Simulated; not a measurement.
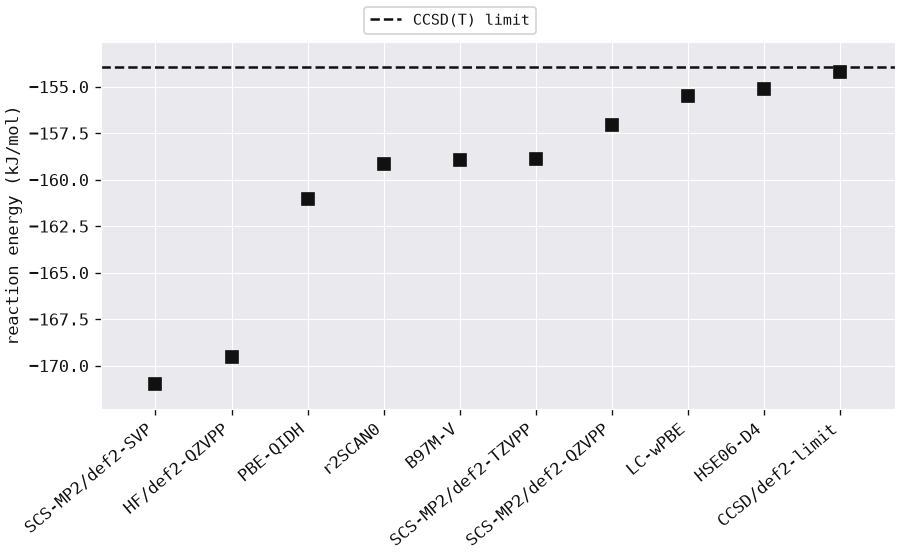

Electronic reaction energy of CH₆O₃Zr ([CH3][Zr]([OH])([OH])[OH]) + CH₃FS (FCS) → ZrH₄SO₃ ([OH][Zr]([OH])([OH])[SH]) + C₂H₅F (CCF) (SMILES in brackets) at several levels (functionals in def2-TZVPP unless a basis is named), isolated molecules at PBE0-D4 triple-zeta geometries, minima by their frequencies, no zero-point or thermal terms. The line is frozen-core CCSD(T) at the basis limit (MP2 extrapolated from triple and quadruple zeta, plus CCSD(T) less MP2 in a smaller set). PBE-QIDH holds a correlation term that converges slowly with the basis, so part of the distance to the limit is basis error. No dispersion term is added to PBE-QIDH, r2SCAN0 and LC-wPBE. The distance of SCS-MP2/def2-SVP, SCS-MP2/def2-TZVPP and SCS-MP2/def2-QZVPP to the limit includes basis error. Core potentials past Kr.

### What do zero-point energy and temperature add?

Zero-point change 6.9 kJ/mol; at 298.15 K and 1 bar the CCSD(T) limit plus thermal terms gives an enthalpy of reaction of −147.0 and a free energy of −149.7 kJ/mol (harmonic PBE0-D4 modes, ideal gas).

### What range do the values span, the line included?

From −171.0 kJ/mol (SCS-MP2/def2-SVP) to −154.0 kJ/mol (CCSD(T) limit).

Note: outer-core shells are correlated without core-valence functions, which makes the correlated values less sure.
